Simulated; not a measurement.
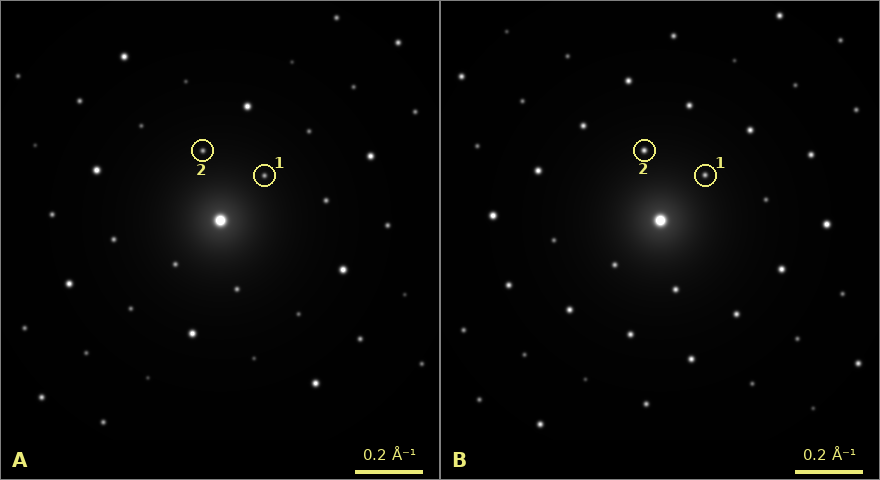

Kinematic electron diffraction patterns (120 kV, B = 0.5 Å², same scale) along [100] of the run's own cell, for the start and the end of one relaxation of Mo2As2C3 with DFT, PAW plane waves, pbesol. k mesh 6×6×4. The start is a generated model structure, and the relaxation ends in the nearest stationary point of its symmetry, not necessarily the ground state. Spot 1 is 0 -1 0 and spot 2 is 0 -1 -1 in both.

Start structure:

```
As Mo C
1.0
     0.00000    3.19682    0.00000
     5.65096   -1.59841    0.00000
     2.15095    0.00000   -5.04038
As Mo C
2 2 3
Direct
  0.39147 0.78294 0.81937
  0.60853 0.21706 0.18063
  0.15766 0.31532 0.67410
  0.84234 0.68468 0.32590
  0.25120 0.50240 0.26800
  0.74880 0.49760 0.73200
  0.00000 0.00000 0.00000
```

Which pattern belongs to the start structure, and which to the relaxed one?

Answer. B is the start: its cell gives d(1) = 5.197 Å, d(2) = 4.642 Å and an angle of 57.9°. A is the relaxed structure, with d(1) = 5.266 Å (+1.3 %), d(2) = 4.643 Å (+0.0 %) and 59.0°.

Name reflections whose intensity changes strongly on relaxation.

Answer. 0 3 2 fades out of sight; 0 2 2 goes from 46 to 1.1 % of the strongest spot; 0 1 2 goes from 32 to 2.6 % of the strongest spot; 0 1 -2 goes from 100 to 12 % of the strongest spot.

What did the relaxation do to the structure and the energy?

Answer. The volume changed by -3.4 % to 12.56 Å³ an atom; with the mean shift removed, the atoms moved by up to 0.78 Å relative to the cell; the space group stayed C2/m (No. 12); the free energy fell by 310 meV an atom. Relaxed cell: a = 3.083 Å, b = 5.931 Å, c = 5.418 Å, α = 67.69°, β = 90.00°, γ = 105.06°.

The run behind this (7 atoms in its input) took 2 min on 2 threads of Arm Neoverse V2. Launch command: `dft run input.yaml --threads 2 --pin off --max-ram 3584MiB --backend cpu --events-out ev --progress --plain --runs-dir out`. The host was shared with other jobs. The program was a development build.
